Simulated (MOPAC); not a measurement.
## CH3Br2FSi: geometry relaxation (part 1 of 2)

System: CH3Br2FSi, SMILES C[Si](F)(Br)Br.
Method: PM6-DH2X, closed shell, dispersion DH2X (MOPAC 23.2.5).

The geometry: force field.

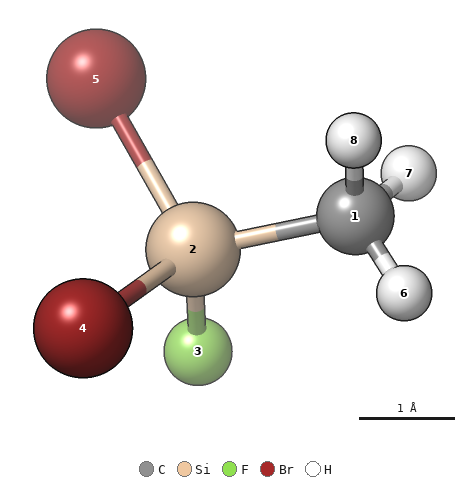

The input geometry (ball-and-stick view, seen at a tilt; atoms are numbered from 1 in the order of the input). Bond lengths as drawn: Br–Si 2.19 to 2.21 Å, C–H 1.05 to 1.14 Å, C–Si 1.82 Å and F–Si 1.57 Å.

Input file (job.mop):
```
PM6-DH2X DISP CYCLES=200 GNORM=0.1 AUX(PRECISION=9) THREADS=1
CH3Br2FSi charge 0

C     -0.704000 +1    -0.313300 +1     0.661800 +1
Si     0.656200 +1     0.124200 +1    -0.462100 +1
F      1.915700 +1    -0.696000 +1     0.001800 +1
Br     0.231000 +1    -0.424800 +1    -2.543100 +1
Br     1.101700 +1     2.284900 +1    -0.388200 +1
H     -0.988300 +1    -1.321300 +1     0.627300 +1
H     -0.500700 +1    -0.002300 +1     1.692200 +1
H     -1.619500 +1     0.291500 +1     0.354400 +1
```

Launched with:
```bash
mopac job.mop
```

Output:
```
MOPAC v23.2.5
PM6-DH2X CALCULATION RESULTS

 *  PM6-DH2X   - CORRECT DISPERSION, HALOGEN AND HYDROGEN BOND TERMS USING PM6-DH2X
 *  THREADS=1  - MULTI-THREADING NOT USED
 *  CYCLES=    - DO A MAXIMUM OF 200 STEPS
 *  GNORM      - EXIT WHEN GRADIENT NORM DROPS BELOW 0.100
 *  AUX        - OUTPUT AUXILIARY INFORMATION
 *  DISP       - PRINT DISPERSION AND HYDROGEN BOND ENERGIES
PM6-DH2X DISP CYCLES=200 GNORM=0.1 AUX(PRECISION=9) THREADS=1
 CH3Br2FSi charge 0

   ATOM   CHEMICAL          X               Y               Z
  NUMBER   SYMBOL      (ANGSTROMS)     (ANGSTROMS)     (ANGSTROMS)

     1       C         -0.70400000  *  -0.31330000  *   0.66180000  *
     2      Si          0.65620000  *   0.12420000  *  -0.46210000  *
     3       F          1.91570000  *  -0.69600000  *   0.00180000  *
     4      Br          0.23100000  *  -0.42480000  *  -2.54310000  *
     5      Br          1.10170000  *   2.28490000  *  -0.38820000  *
     6       H         -0.98830000  *  -1.32130000  *   0.62730000  *
     7       H         -0.50070000  *  -0.00230000  *   1.69220000  *
     8       H         -1.61950000  *   0.29150000  *   0.35440000  *

          CARTESIAN COORDINATES

    NO.       ATOM           X           Y           Z

     1         C         -0.7040     -0.3133      0.6618
     2        Si          0.6562      0.1242     -0.4621
     3         F          1.9157     -0.6960      0.0018
     4        Br          0.2310     -0.4248     -2.5431
     5        Br          1.1017      2.2849     -0.3882
     6         H         -0.9883     -1.3213      0.6273
     7         H         -0.5007     -0.0023      1.6922
     8         H         -1.6195      0.2915      0.3544

           Empirical Formula: C H3 Si F Br2  =     8 atoms

      MOLECULAR POINT GROUP   :   Cs

      RHF CALCULATION, NO. OF DOUBLY OCCUPIED LEVELS = 16

          Geometry optimization using EF

          *********************************************
          *                                           *
          *                 WARNING                   *
          *                                           *
          *********************************************

          Dispersion parameters missing for Silicon

          *********************************************
          *                                           *
          *              END OF WARNING               *
          *                                           *
          *********************************************

          DIAGONAL MATRIX USED AS START HESSIAN
```

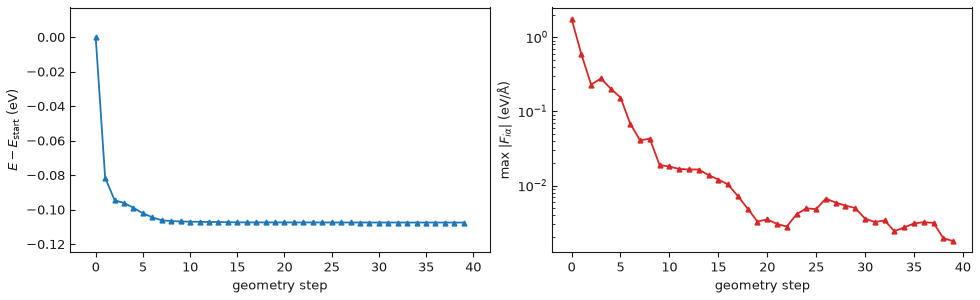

Progress of the relaxation, step by step (steps are counted from 0).

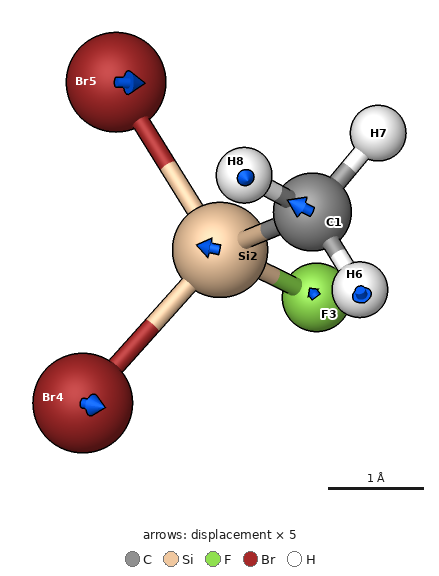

The starting structure with the displacements as blue arrows, magnified 5 times (ball-and-stick view, seen at a tilt). The two geometries are laid on each other by the best rigid fit. The atom that moves furthest after the best rigid fit is Br5 (0.071 Å). Largest moves by element: Br 0.071 Å, C 0.062 Å, Si 0.053 Å, H 0.047 Å, F 0.026 Å. Among the contacts that change: C1–H6 1.048 → 1.106 Å, Si2–Br5 2.207 → 2.151 Å, Si2–Br4 2.194 → 2.151 Å, C1–H8 1.139 → 1.105 Å. Among the angles that change: Br4–Si2–Br5 108.4° → 113.6°, H6–C1–H7 110.8° → 106.8°, Si2–C1–H8 107.9° → 111.3°. After 39 geometry steps the energy has fallen by 0.107 eV. The largest force component goes from 1.8 to 0.0018 eV/Å. (Atoms are counted from 1 in the order of the input.)

```
 CYCLE:     1 TIME:   0.012 TIME LEFT:  2.00D  GRAD.:    64.296 HEAT: -156.5200
 CYCLE:     2 TIME:   0.012 TIME LEFT:  2.00D  GRAD.:    23.427 HEAT: -158.3974
 CYCLE:     3 TIME:   0.008 TIME LEFT:  2.00D  GRAD.:    10.341 HEAT: -158.6992
 CYCLE:     4 TIME:   0.008 TIME LEFT:  2.00D  GRAD.:    11.427 HEAT: -158.7370
 CYCLE:     5 TIME:   0.008 TIME LEFT:  2.00D  GRAD.:    10.195 HEAT: -158.7995
 CYCLE:     6 TIME:   0.008 TIME LEFT:  2.00D  GRAD.:     6.297 HEAT: -158.8742
 CYCLE:     7 TIME:   0.004 TIME LEFT:  2.00D  GRAD.:     3.399 HEAT: -158.9278
 CYCLE:     8 TIME:   0.004 TIME LEFT:  2.00D  GRAD.:     2.029 HEAT: -158.9676
 CYCLE:     9 TIME:   0.008 TIME LEFT:  2.00D  GRAD.:     1.961 HEAT: -158.9779
 CYCLE:    10 TIME:   0.004 TIME LEFT:  2.00D  GRAD.:     1.291 HEAT: -158.9832
 CYCLE:    11 TIME:   0.008 TIME LEFT:  2.00D  GRAD.:     0.950 HEAT: -158.9864
 CYCLE:    12 TIME:   0.008 TIME LEFT:  2.00D  GRAD.:     0.892 HEAT: -158.9880
 CYCLE:    13 TIME:   0.004 TIME LEFT:  2.00D  GRAD.:     0.869 HEAT: -158.9898
 CYCLE:    14 TIME:   0.004 TIME LEFT:  2.00D  GRAD.:     0.811 HEAT: -158.9914
 CYCLE:    15 TIME:   0.012 TIME LEFT:  2.00D  GRAD.:     0.755 HEAT: -158.9931
 CYCLE:    16 TIME:   0.012 TIME LEFT:  2.00D  GRAD.:     0.654 HEAT: -158.9947
 CYCLE:    17 TIME:   0.008 TIME LEFT:  2.00D  GRAD.:     0.454 HEAT: -158.9956
 CYCLE:    18 TIME:   0.008 TIME LEFT:  2.00D  GRAD.:     0.299 HEAT: -158.9960
 CYCLE:    19 TIME:   0.008 TIME LEFT:  2.00D  GRAD.:     0.236 HEAT: -158.9962
 CYCLE:    20 TIME:   0.004 TIME LEFT:  2.00D  GRAD.:     0.205 HEAT: -158.9963
 CYCLE:    21 TIME:   0.008 TIME LEFT:  2.00D  GRAD.:     0.166 HEAT: -158.9964
 CYCLE:    22 TIME:   0.008 TIME LEFT:  2.00D  GRAD.:     0.142 HEAT: -158.9965
 CYCLE:    23 TIME:   0.004 TIME LEFT:  2.00D  GRAD.:     0.144 HEAT: -158.9965
 CYCLE:    24 TIME:   0.008 TIME LEFT:  2.00D  GRAD.:     0.170 HEAT: -158.9966
 CYCLE:    25 TIME:   0.004 TIME LEFT:  2.00D  GRAD.:     0.214 HEAT: -158.9967
 CYCLE:    26 TIME:   0.008 TIME LEFT:  2.00D  GRAD.:     0.220 HEAT: -158.9968
 CYCLE:    27 TIME:   0.004 TIME LEFT:  2.00D  GRAD.:     0.243 HEAT: -158.9969
 CYCLE:    28 TIME:   0.008 TIME LEFT:  2.00D  GRAD.:     0.229 HEAT: -158.9970
 CYCLE:    29 TIME:   0.004 TIME LEFT:  2.00D  GRAD.:     0.234 HEAT: -158.9971
 CYCLE:    30 TIME:   0.008 TIME LEFT:  2.00D  GRAD.:     0.193 HEAT: -158.9972
 CYCLE:    31 TIME:   0.004 TIME LEFT:  2.00D  GRAD.:     0.192 HEAT: -158.9973
 CYCLE:    32 TIME:   0.008 TIME LEFT:  2.00D  GRAD.:     0.173 HEAT: -158.9973
 CYCLE:    33 TIME:   0.004 TIME LEFT:  2.00D  GRAD.:     0.155 HEAT: -158.9975
 CYCLE:    34 TIME:   0.008 TIME LEFT:  2.00D  GRAD.:     0.113 HEAT: -158.9976
 CYCLE:    35 TIME:   0.008 TIME LEFT:  2.00D  GRAD.:     0.166 HEAT: -158.9977
 CYCLE:    36 TIME:   0.004 TIME LEFT:  2.00D  GRAD.:     0.148 HEAT: -158.9977
 CYCLE:    37 TIME:   0.008 TIME LEFT:  2.00D  GRAD.:     0.148 HEAT: -158.9978
 CYCLE:    38 TIME:   0.004 TIME LEFT:  2.00D  GRAD.:     0.157 HEAT: -158.9978
 CYCLE:    39 TIME:   0.008 TIME LEFT:  2.00D  GRAD.:     0.127 HEAT: -158.9977
 CYCLE:    40 TIME:   0.004 TIME LEFT:  2.00D  GRAD.:     0.097 HEAT: -158.9979

     GRADIENT =  0.09667 IS LESS THAN CUTOFF =  0.10000

 -------------------------------------------------------------------------------
 PM6-DH2X DISP CYCLES=200 GNORM=0.1 AUX(PRECISION=9) THREADS=1
 CH3Br2FSi charge 0

     GEOMETRY OPTIMISED USING EIGENVECTOR FOLLOWING (EF).
     SCF FIELD WAS ACHIEVED

                              PM6-DH2X CALCULATION

          FINAL HEAT OF FORMATION =       -158.99787 KCAL/MOL =    -665.24708 KJ/MOL

          TOTAL ENERGY            =     -26942.48573 KCAL/MOL = ELECTRONIC ENERGY + CORE-CORE REPULSION
          ENERGY OF ATOMS         =      26784.29998 KCAL/MOL
                              SUM =       -158.18575 KCAL/MOL
          DISPERSION ENERGY       =         -0.81212 KCAL/MOL
                              SUM =       -158.99787 KCAL/MOL = FINAL HEAT OF FORMATION

          TOTAL ENERGY            =      -1168.33676 EV
          ELECTRONIC ENERGY       =      -3086.31096 EV
          CORE-CORE REPULSION     =       1917.97420 EV
          COSMO AREA              =        141.78 SQUARE ANGSTROMS
          COSMO VOLUME            =        137.50 CUBIC ANGSTROMS

          GRADIENT NORM           =          0.09667          =       0.03418 PER ATOM
          IONIZATION POTENTIAL    =         10.587399 EV
          HOMO LUMO ENERGIES (EV) =        -10.587 -0.683
          NO. OF FILLED LEVELS    =         16
          MOLECULAR WEIGHT        =        221.9266         POINT GROUP:  Cs

          MOLECULAR DIMENSIONS (Angstroms)

            Atom       Atom       Distance
            H     7   Br     4     4.27005
            H     6   Br     5     4.17592
            H     8    F     3     3.45791

          SCF CALCULATIONS        =         43

          WALL-CLOCK TIME         =      0.285 SECONDS
          COMPUTATION TIME        =      0.268 SECONDS

   ATOM   CHEMICAL          X               Y               Z
  NUMBER   SYMBOL      (ANGSTROMS)     (ANGSTROMS)     (ANGSTROMS)

     1       C         -0.72052328  *  -0.27359260  *   0.61726673  *
     2      Si          0.65410523  *   0.17030269  *  -0.51184451  *
     3       F          1.92261871  *  -0.64866169  *  -0.01224539  *
     4      Br          0.21523780  *  -0.46037523  *  -2.52100855  *
     5      Br          1.11799178  *   2.26439174  *  -0.34898517  *
     6       H         -0.93102528  *  -1.35873822  *   0.59890988  *
     7       H         -0.49081817  *  -0.01033349  *   1.66614635  *
     8       H         -1.65331256  *   0.25036573  *   0.34028616  *

                             CARTESIAN COORDINATES

   1    C       -0.720523281    -0.273592602     0.617266727
   2   Si        0.654105228     0.170302690    -0.511844513
   3    F        1.922618706    -0.648661695    -0.012245389
   4   Br        0.215237799    -0.460375233    -2.521008546
   5   Br        1.117991779     2.264391736    -0.348985167
   6    H       -0.931025284    -1.358738223     0.598909877
   7    H       -0.490818168    -0.010333486     1.666146350
   8    H       -1.653312555     0.250365734     0.340286164

           Empirical Formula: C H3 Si F Br2  =     8 atoms

      MOLECULAR POINT GROUP   :   Cs

                  EIGENVALUES
 -40.65497 -27.90918 -27.74051 -25.37199 -17.98365 -15.83134 -15.78051 -14.65299
 -14.18108 -13.96116 -12.16069 -11.64604 -11.57556 -10.91409 -10.82609 -10.58740
  -0.68256   0.10707   0.41129   0.47671   0.99308   1.24225   1.36949   3.08532
   3.90590   5.48973   5.49620   6.58820 111.89398 112.14161 112.19082 113.34669
 113.35447 113.89467 113.91270 114.88891 114.94095 115.14395

              NET ATOMIC CHARGES AND DIPOLE CONTRIBUTIONS

  ATOM NO.   TYPE          CHARGE      No. of ELECS.   s-Pop       p-Pop       d-Pop
    1          C          -0.695506        4.6955     1.08327     3.61224
    2         Si           0.701560        3.2984     1.01164     1.26708     1.01972
    3          F          -0.298499        7.2985     1.93183     5.36667
    4         Br          -0.148590        7.1486     1.95122     5.19349     0.00387
    5         Br          -0.148592        7.1486     1.95122     5.19350     0.00387
    6          H           0.197108        0.8029     0.80289
    7          H           0.197121        0.8029     0.80288
    8          H           0.195396        0.8046     0.80460
 DIPOLE           X         Y         Z       TOTAL
 POINT-CHG.    -1.995     0.069     0.743     2.130
 HYBRID         0.141    -0.038    -0.012     0.147
 SUM           -1.853     0.032     0.731     1.992

          ATOMIC ORBITAL ELECTRON POPULATIONS

     Atom    s        px        py        pz      x^2-y^2     xz        z^2       yz        xy
    1  C   1.08327   1.21836   1.18390   1.20997
    2 Si   1.01164   0.39497   0.41617   0.45594   0.21285   0.24846   0.18472   0.16349   0.21020
    3  F   1.93183   1.71860   1.80243   1.84563
    4 Br   1.95122   1.85471   1.83875   1.50003   0.00021   0.00090   0.00160   0.00100   0.00017
    5 Br   1.95122   1.86669   1.45156   1.87525   0.00131   0.00015   0.00055   0.00087   0.00099
    6  H   0.80289
    7  H   0.80288
    8  H   0.80460

 *                    *
 * JOB ENDED NORMALLY *
 *                    *

 TOTAL JOB TIME:             0.29 SECONDS

 == MOPAC DONE ==
```

Trajectory as extended XYZ (Å, eV, eV/Å), 40 frames, from step=0 to step=39:
```
8
Properties=species:S:1:pos:R:3:forces:R:3 step=0 energy=-6.78735
C    -0.7040   -0.3133    0.6618   -0.5482   1.7793  -0.3365
Si    0.6562    0.1242   -0.4621    0.0961   0.6351  -0.8281
F     1.9157   -0.6960    0.0018    0.2170  -0.0244   0.0792
Br    0.2310   -0.4248   -2.5431    0.0425  -0.0072   0.4288
Br    1.1017    2.2849   -0.3882   -0.0492  -0.5685   0.1287
H    -0.9883   -1.3213    0.6273   -0.3048  -1.4098   0.0927
H    -0.5007   -0.0023    1.6922    0.1119  -0.0952   0.3269
H    -1.6195    0.2915    0.3544    0.4347  -0.3093   0.1084
8
Properties=species:S:1:pos:R:3:forces:R:3 step=1 energy=-6.86876
C    -0.7098   -0.2705    0.6490   -0.0345  -0.5892   0.0722
Si    0.6604    0.1393   -0.5004    0.0581   0.1785   0.1612
F     1.9242   -0.6948   -0.0024   -0.0929   0.1571  -0.0612
Br    0.2326   -0.4269   -2.5260   -0.0351  -0.1049   0.0011
Br    1.0949    2.2675   -0.3785    0.0425  -0.2585   0.0673
H    -0.9920   -1.3633    0.6318    0.2540   0.5307   0.0219
H    -0.4975   -0.0072    1.7073    0.0668  -0.0816  -0.1922
H    -1.6112    0.2800    0.3609   -0.2589   0.1679  -0.0703
8
Properties=species:S:1:pos:R:3:forces:R:3 step=2 energy=-6.88185
C    -0.7122   -0.2804    0.6480   -0.0139   0.0970  -0.2293
Si    0.6613    0.1519   -0.5013   -0.0544  -0.0902   0.2041
F     1.9222   -0.6871   -0.0063   -0.0625   0.1467  -0.0411
Br    0.2324   -0.4281   -2.5221   -0.0467  -0.0949  -0.0379
Br    1.0962    2.2594   -0.3779    0.0589  -0.0670   0.0834
H    -0.9882   -1.3500    0.6349    0.1098   0.0207  -0.0071
H    -0.4962   -0.0098    1.6943    0.0921  -0.0350   0.0404
H    -1.6152    0.2855    0.3552   -0.0832   0.0228  -0.0126
8
Properties=species:S:1:pos:R:3:forces:R:3 step=3 energy=-6.88349
C    -0.7121   -0.2795    0.6363   -0.0952   0.1505   0.2775
Si    0.6613    0.1528   -0.4905   -0.0427   0.0316  -0.2175
F     1.9216   -0.6793   -0.0116    0.0810   0.0251   0.0589
Br    0.2308   -0.4309   -2.5230   -0.0248  -0.0616   0.0483
Br    1.0977    2.2571   -0.3762    0.0575  -0.0248   0.0933
H    -0.9847   -1.3463    0.6356    0.0649  -0.0765  -0.0471
H    -0.4938   -0.0115    1.6948    0.0412  -0.0650  -0.1720
H    -1.6176    0.2874    0.3543   -0.0819   0.0208  -0.0414
8
Properties=species:S:1:pos:R:3:forces:R:3 step=4 energy=-6.88620
C    -0.7132   -0.2732    0.6407   -0.1351  -0.0716  -0.1567
Si    0.6604    0.1527   -0.4931   -0.1024   0.0828  -0.2030
F     1.9225   -0.6718   -0.0136    0.1154  -0.0295   0.0718
Br    0.2297   -0.4355   -2.5253   -0.0246  -0.0542   0.0672
Br    1.0991    2.2559   -0.3710    0.0513  -0.0096   0.0732
H    -0.9813   -1.3466    0.6318    0.0725   0.0303  -0.0355
H    -0.4913   -0.0146    1.6837    0.0775   0.0390   0.1880
H    -1.6204    0.2891    0.3500   -0.0544   0.0128  -0.0049
8
Properties=species:S:1:pos:R:3:forces:R:3 step=5 energy=-6.88944
C    -0.7156   -0.2724    0.6381   -0.0106   0.0535  -0.1537
Si    0.6583    0.1551   -0.5073   -0.0580  -0.0110   0.1480
F     1.9256   -0.6671   -0.0116   -0.0112   0.0404  -0.0038
Br    0.2278   -0.4400   -2.5222   -0.0413  -0.0760  -0.0469
Br    1.1011    2.2561   -0.3652    0.0429   0.0037   0.0458
H    -0.9774   -1.3448    0.6274    0.0485  -0.0078  -0.0299
H    -0.4880   -0.0156    1.6870    0.0458   0.0136   0.0099
H    -1.6234    0.2909    0.3473   -0.0160  -0.0164   0.0305
8
Properties=species:S:1:pos:R:3:forces:R:3 step=6 energy=-6.89176
C    -0.7169   -0.2695    0.6323   -0.0011   0.0229  -0.0516
Si    0.6565    0.1583   -0.5080    0.0055  -0.0173   0.0680
F     1.9281   -0.6600   -0.0129   -0.0351   0.0298  -0.0091
Br    0.2249   -0.4468   -2.5240   -0.0266  -0.0515  -0.0092
Br    1.1037    2.2561   -0.3590    0.0350   0.0257   0.0299
H    -0.9726   -1.3432    0.6211    0.0280  -0.0171  -0.0357
H    -0.4843   -0.0168    1.6828    0.0282   0.0154  -0.0124
H    -1.6265    0.2920    0.3481   -0.0340  -0.0080   0.0200
8
Properties=species:S:1:pos:R:3:forces:R:3 step=7 energy=-6.89349
C    -0.7191   -0.2658    0.6245    0.0124  -0.0071   0.0182
Si    0.6552    0.1612   -0.5108    0.0089   0.0408  -0.0135
F     1.9298   -0.6491   -0.0160   -0.0089  -0.0222   0.0092
Br    0.2208   -0.4574   -2.5254   -0.0097  -0.0202   0.0221
Br    1.1079    2.2580   -0.3493    0.0182   0.0258   0.0020
H    -0.9656   -1.3420    0.6076    0.0008  -0.0136  -0.0261
H    -0.4787   -0.0176    1.6758    0.0041   0.0100  -0.0251
H    -1.6322    0.2938    0.3497   -0.0258  -0.0134   0.0133
8
Properties=species:S:1:pos:R:3:forces:R:3 step=8 energy=-6.89394
C    -0.7197   -0.2648    0.6201    0.0054  -0.0105   0.0226
Si    0.6544    0.1648   -0.5133    0.0428   0.0154  -0.0164
F     1.9306   -0.6457   -0.0172   -0.0346  -0.0121  -0.0007
Br    0.2186   -0.4632   -2.5252   -0.0028  -0.0028   0.0252
Br    1.1100    2.2598   -0.3444    0.0125   0.0291  -0.0117
H    -0.9624   -1.3423    0.5982   -0.0034  -0.0043  -0.0164
H    -0.4760   -0.0176    1.6704    0.0024   0.0013  -0.0057
H    -1.6353    0.2935    0.3523   -0.0223  -0.0162   0.0031
8
Properties=species:S:1:pos:R:3:forces:R:3 step=9 energy=-6.89416
C    -0.7198   -0.2651    0.6181    0.0111   0.0019   0.0126
Si    0.6552    0.1664   -0.5145    0.0153   0.0171  -0.0071
F     1.9297   -0.6456   -0.0182   -0.0189  -0.0150   0.0061
Br    0.2177   -0.4657   -2.5241   -0.0018   0.0040   0.0149
Br    1.1110    2.2616   -0.3427    0.0110   0.0187  -0.0166
H    -0.9614   -1.3429    0.5916   -0.0009  -0.0010  -0.0049
H    -0.4749   -0.0176    1.6680    0.0011  -0.0107  -0.0013
H    -1.6372    0.2921    0.3539   -0.0170  -0.0150  -0.0037
8
Properties=species:S:1:pos:R:3:forces:R:3 step=10 energy=-6.89430
C    -0.7193   -0.2661    0.6173   -0.0047   0.0108  -0.0014
Si    0.6560    0.1677   -0.5147    0.0032   0.0042   0.0026
F     1.9284   -0.6477   -0.0184   -0.0143  -0.0025   0.0070
Br    0.2175   -0.4662   -2.5229   -0.0023   0.0069   0.0049
Br    1.1112    2.2632   -0.3428    0.0131   0.0080  -0.0157
H    -0.9613   -1.3439    0.5874    0.0086   0.0042   0.0033
H    -0.4747   -0.0183    1.6669    0.0024  -0.0181   0.0044
H    -1.6383    0.2898    0.3547   -0.0061  -0.0136  -0.0052
8
Properties=species:S:1:pos:R:3:forces:R:3 step=11 energy=-6.89437
C    -0.7190   -0.2666    0.6172   -0.0043   0.0111  -0.0059
Si    0.6567    0.1682   -0.5145   -0.0106   0.0021   0.0071
F     1.9274   -0.6492   -0.0182   -0.0063   0.0023   0.0093
Br    0.2175   -0.4658   -2.5221   -0.0029   0.0063  -0.0016
Br    1.1112    2.2639   -0.3436    0.0150   0.0014  -0.0134
H    -0.9611   -1.3444    0.5859    0.0127   0.0002   0.0047
H    -0.4746   -0.0199    1.6670    0.0012  -0.0167   0.0039
H    -1.6389    0.2876    0.3544   -0.0049  -0.0067  -0.0042
```
